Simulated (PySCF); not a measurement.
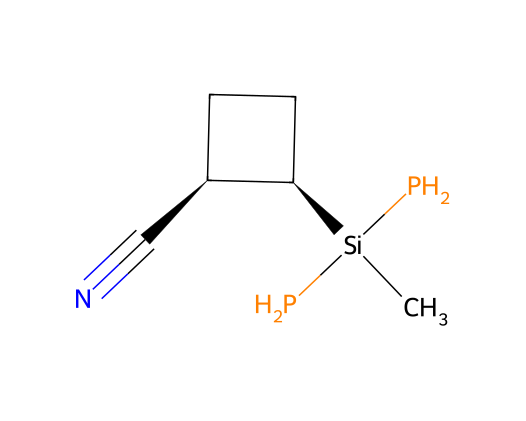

The picture comes from a calculation with PySCF.

2D structure.

**Transcribe the drawing into SMILES.**

C[Si](P)(P)[C@@H]1CC[C@@H]1C#N

**What is the molecular formula?**

C6H13NP2Si.

**An optimisation with PBE0-D3(BJ)/def2-SVP gave a structure of which point group?**

C1.

Timing: the PBE0-D3(BJ)/def2-SVP geometry optimisation behind this (23 atoms in its input) took 7.4 min (wall time) on one thread (processor not recorded).
